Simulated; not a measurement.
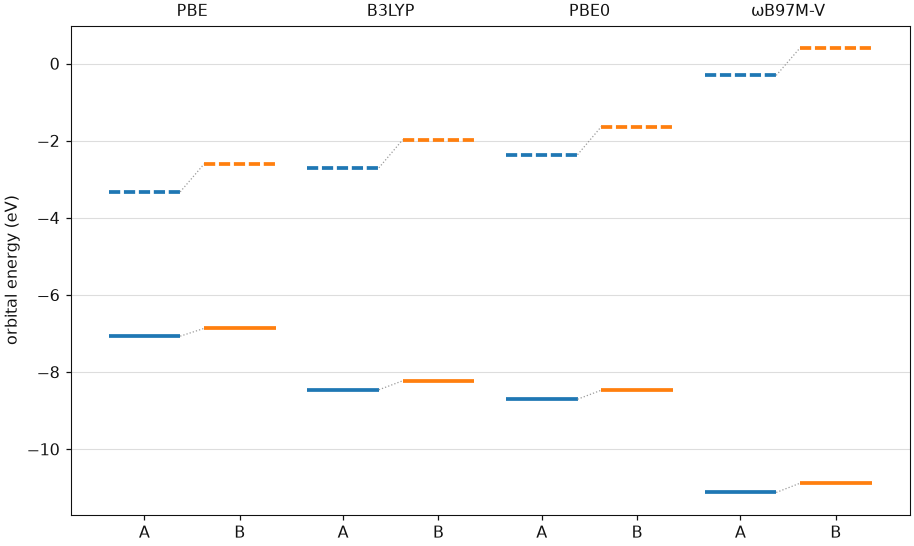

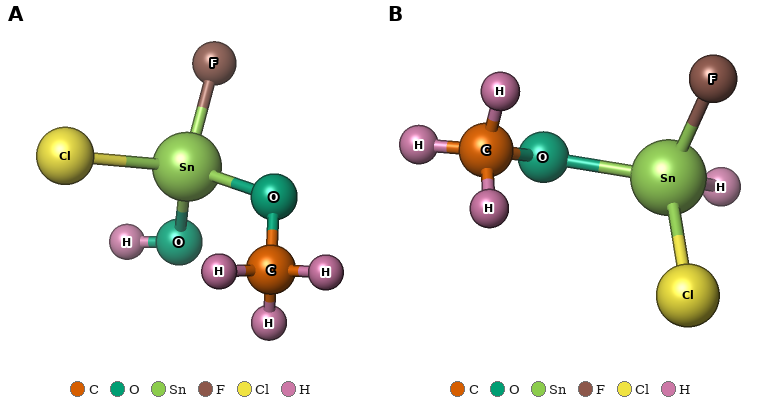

One change: A, CH₄ClFO₂Sn (SMILES C[O][Sn@]([OH])([F])[Cl]), becomes B, CH₄ClFOSn (SMILES C[O][Sn@@H]([F])[Cl]). OH on Sn is replaced by H. HOMO (solid) and LUMO (dashed) computed in def2-TZVPP at PBE0-D4/def2-TZVP geometries, both minima by their frequencies, gas phase. Empty levels above zero depend strongly on the basis.

What does the change do to HOMO and LUMO?

PBE: the HOMO rises by 0.20 eV, the LUMO rises by 0.72 eV, and the separation goes from 3.74 to 4.26 eV. B3LYP: the HOMO rises by 0.23 eV, the LUMO rises by 0.73 eV, and the separation goes from 5.76 to 6.25 eV. PBE0: the HOMO rises by 0.24 eV, the LUMO rises by 0.73 eV, and the separation goes from 6.34 to 6.84 eV. ωB97M-V: the HOMO rises by 0.24 eV, the LUMO rises by 0.71 eV, and the separation goes from 10.82 to 11.29 eV.

Do the functionals agree on the effect?

They agree on the direction for both levels; the HOMO shift lies between 0.20 and 0.24 eV and the LUMO shift between 0.71 and 0.73 eV, while the separations themselves differ by up to 7.1 eV between functionals.

Caveats: core potentials past krypton; spin-orbit coupling is left out, and with Sn it can shift these values; one conformer of each flexible molecule.
